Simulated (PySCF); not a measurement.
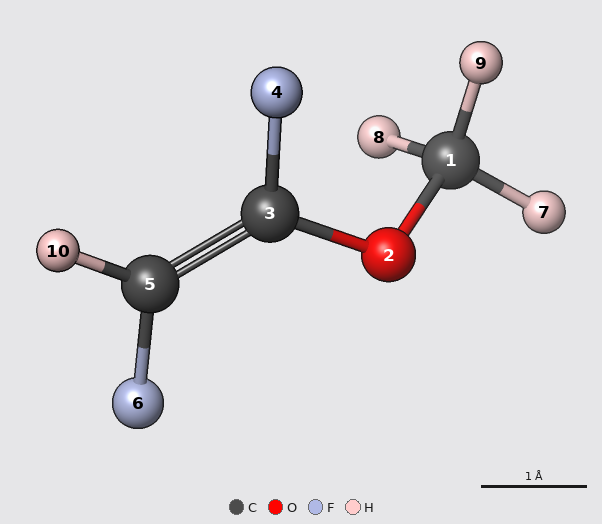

Orthographic view with a scale bar. Computed geometry: PBE0-D3(BJ)/def2-SVP optimisation. No frequency run is at hand to confirm it as a minimum.

Reconstruct the coordinates (Å) as seen: x to the right, y up, z towards the viewer, origin at the mean of the atomic positions.

```xyz
10
C3H4F2O
C    1.32   0.45  -0.80
O    0.72  -0.46   0.12
C   -0.42  -0.06   0.67
F   -0.35   1.10   1.33
C   -1.57  -0.74   0.64
F   -1.68  -1.88  -0.03
H    2.21  -0.05  -1.19
H    0.63   0.67  -1.63
H    1.61   1.38  -0.30
H   -2.45  -0.42   1.20
```

The PBE0-D3(BJ)/def2-SVP geometry optimisation behind this (10 atoms in its input) took 39 s on one thread (processor not recorded).
